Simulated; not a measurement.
# 2H-MoTe₂ monolayer: electron bands in an electric field

2H-MoTe₂ monolayer; a = 3.503 Å in the plane. A PBE calculation by the program (a plane-wave cutoff of 420 eV and 18 × 18 × 1 k-points). The field stands at right angles to the layer. Each panel has its zero at its own valence-band top.

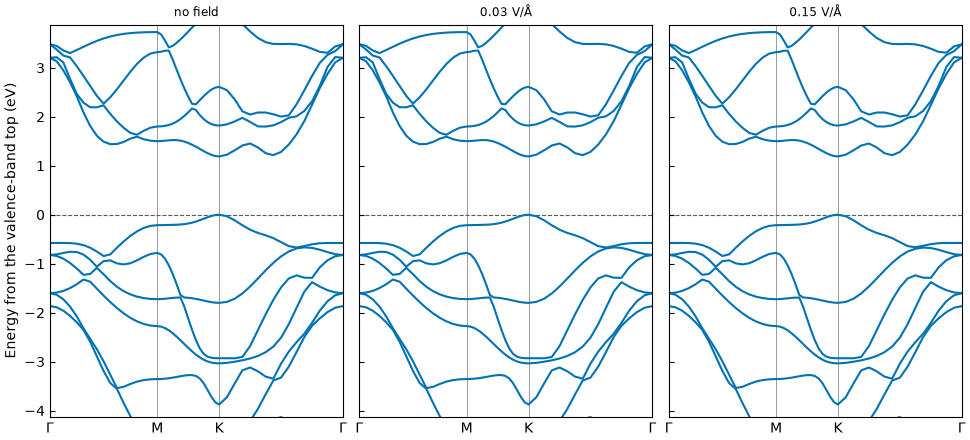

```
   field  gap on the path (eV)  smallest vertical gap (eV)  valence top  conduction bottom
no field                  1.19                        1.19            K                  K
0.03 V/Å                  1.19                        1.19            K                  K
0.15 V/Å                  1.19                        1.19            K                  K
```

The gap on this path changes by less than 0.01 eV. Gaps from PBE tend to fall short of measured ones, often by a third or more. Spin–orbit coupling is left out.

Run times and hardware (PBE-D4, Te2Mo, 3 atoms, k-mesh 18×18×1, cutoff 420 eV), all on 2 threads of Arm Neoverse N1, shared host:

| run | runs | wall time |
| --- | --- | --- |
| SCF, bands and DOS | 1 | 50 s |
| SCF and bands | 2 | 38 s each |
